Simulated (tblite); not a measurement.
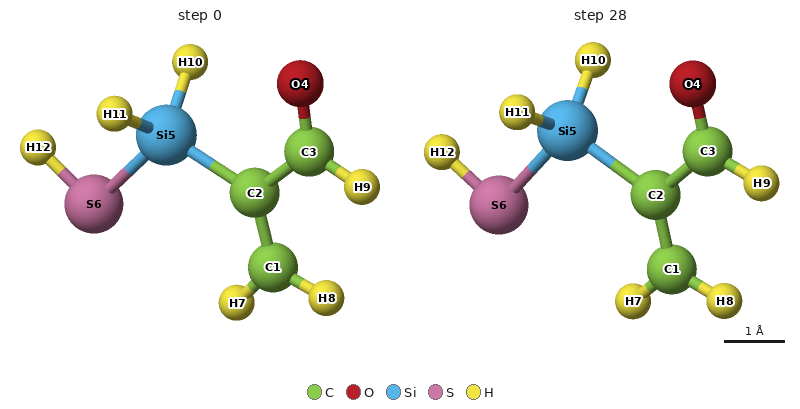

The structure of C$_{3}$H$_{6}$OSSi before (left) and after (right) a relaxation, at one scale.

The picture is a ball-and-stick view, seen at a tilt.

Method: tblite 0.8.0, GFN2-xTB geometry optimisation, gas phase. 

Question: Describe what moved and what it gained.

Answer: Over 28 geometry steps the energy falls by 0.096 eV. The atom that moves furthest after the best rigid fit is O4 (0.15 Å). Largest moves by element: O 0.15 Å, H 0.10 Å, S 0.10 Å, Si 0.09 Å, C 0.05 Å. Near-neighbour distances that change, for instance: C2–Si5 1.838 → 1.888 Å, Si5–H10 1.485 → 1.458 Å, C2–C3 1.480 → 1.457 Å, S6–H12 1.342 → 1.321 Å. Among the angles between lasting bonds that change: C2–Si5–S6 110.5° → 104.2°, C3–C2–Si5 115.7° → 110.1°, C1–C2–C3 117.5° → 122.0°.

Time and hardware: the GFN2-xTB geometry optimisation behind this (12 atoms in its input) took 0.22 s of wall time on one thread of Intel Xeon Platinum 8488C, with a peak memory of 0.18 GiB. The host was shared, so the time is rough.
